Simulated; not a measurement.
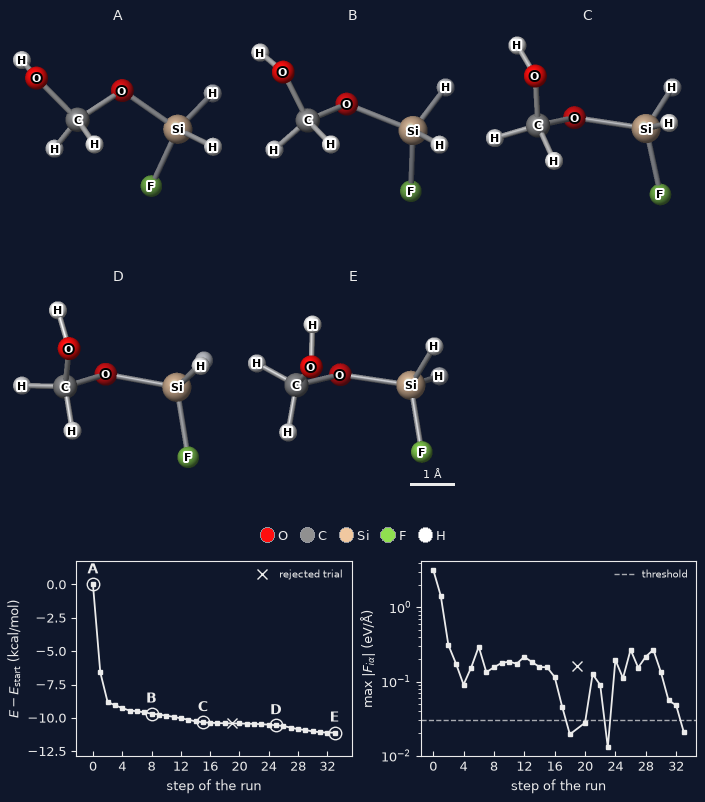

Frames of a relaxation of CH5FO2Si (coarse preliminary run), marked on the history of the run. Style: ball-and-stick. Shown at a tilt.

The start comes from a force field.

These are results of an electronic-structure code, RKS PBE-D4/def2-SVP, not measurements.

Input
```yaml
crystal:
  periodic: [false, false, false]
  atoms:
    - {symbol: O, position_ang: [1.193600, -1.644500, 1.218800]}
    - {symbol: C, position_ang: [0.589900, -0.866400, 0.128000]}
    - {symbol: O, position_ang: [-0.164400, 0.222300, 0.647600]}
    - {symbol: Si, position_ang: [-0.643300, 1.346700, -0.422300]}
    - {symbol: F, position_ang: [-1.403100, 0.522600, -1.638900]}
    - {symbol: H, position_ang: [0.380200, -1.955100, 1.675300]}
    - {symbol: H, position_ang: [1.457100, -0.522500, -0.489800]}
    - {symbol: H, position_ang: [-0.011900, -1.516300, -0.460400]}
    - {symbol: H, position_ang: [-1.720400, 2.219600, 0.280400]}
    - {symbol: H, position_ang: [0.405400, 2.142400, -0.935800]}
basis:
  gaussian: {orbitals: def2-SVP}
hamiltonian: {xc: pbe, dispersion: d4}
relax: {f_tol: 0.03, max_steps: 200}
```

Launched with:
```bash
dft run in.yaml --threads 4 --pin off --events-out ev --progress --plain --max-ram 10444MiB
```

Q: What happens along the run?

A: The largest moves after the best rigid fit, 1.69 Å, are those of H6 and H7. Largest moves by element: H 1.69 Å, F 1.57 Å, O 1.16 Å, C 0.58 Å, Si 0.13 Å. Among the contacts that change: Si4–H10 1.413 → 1.498 Å, O1–C2 1.470 → 1.398 Å, Si4–H9 1.554 → 1.494 Å, C2–H8 1.063 → 1.115 Å. Bond angles that change, for instance: C2–O1–H6 99.9° → 107.8°, C2–O3–Si4 116.5° → 123.3°, O3–C2–H8 111.7° → 105.9°. Among other motions, groups turn about C2–O3 by about 125°. After 32 accepted moves (33 points after the start) the energy has fallen by 11.1 kcal/mol. The largest force component goes from 3.2 to 0.021 eV/Å. The line search rejected the trial step at point 19 of the run, counted from 0. The forces were under the threshold at step 18 (counted from 0), but the run went on from there. From step 0 to 8: F5 moves most (0.60 Å), energy −9.68 kcal/mol. From step 8 to 15: H6 moves most (0.58 Å), energy −0.65 kcal/mol. From step 15 to 25: F and H atoms move most (0.52 Å), energy −0.23 kcal/mol. From step 25 to 33: F and H atoms move most (0.65 Å), energy −0.55 kcal/mol.

```tsv
step	E − E(0), kcal/mol	largest force component, eV/Å	note
0	0.00	3.2157	
1	-6.59	1.4276	
2	-8.81	0.3105	
3	-9.05	0.1749	
4	-9.26	0.0908	
5	-9.45	0.1542	
6	-9.50	0.2950	
7	-9.59	0.1337	
8	-9.68	0.1553	
9	-9.75	0.1781	
10	-9.83	0.1851	
11	-9.92	0.1741	
12	-10.04	0.2152	
14	-10.26	0.1573	
15	-10.33	0.1557	
16	-10.37	0.1154	
17	-10.39	0.0454	
18	-10.40	0.0195	
20	-10.42	0.0279	
21	-10.43	0.1259	
22	-10.45	0.0899	
23	-10.48	0.0130	
25	-10.56	0.1111	
26	-10.61	0.2682	
27	-10.73	0.1541	
28	-10.85	0.2162	
29	-10.91	0.2682	
31	-11.08	0.0558	
32	-11.10	0.0480	
33	-11.11	0.0210
```

The run behind this (10 atoms in its input) took 33 s of wall time on 4 threads of Arm Neoverse V1. The host was shared, and the program was a development build.
